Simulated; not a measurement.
# Layer-resolved density of states of Hf₂C(OH)₂ MXene under honeycomb MgO

The density of states of Hf₂C(OH)₂ MXene under honeycomb MgO, projected onto the atoms of each layer (PBEsol-D3(BJ), 18 × 18 k-points in the plane). Symbols along the top name the layers, the dashed line is the Fermi level. The brightest or darkest 1 % of values share one colour.

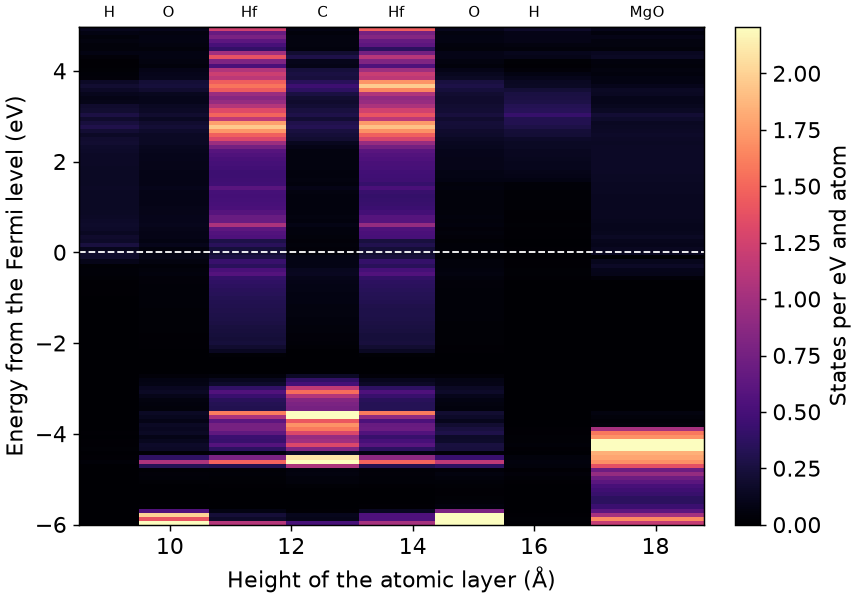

Within 1 eV of the Fermi level the Hf layer at 11.3 Å has the most states, 0.47 per eV and atom, and the H layer at 16.0 Å the fewest, 0.01. Spin–orbit coupling is left out. Both sheets share one cell in the plane, so at least one of them is strained.

Values given without a source come from calculations.

The run (SCF, bands and DOS, PBEsol-D3(BJ), Hf2MgH2CO3, 9 atoms, k-mesh 18×18×1, cutoff 420 eV) took 80 s on 2 threads of Intel Xeon Platinum 8488C (Sapphire Rapids), shared host.
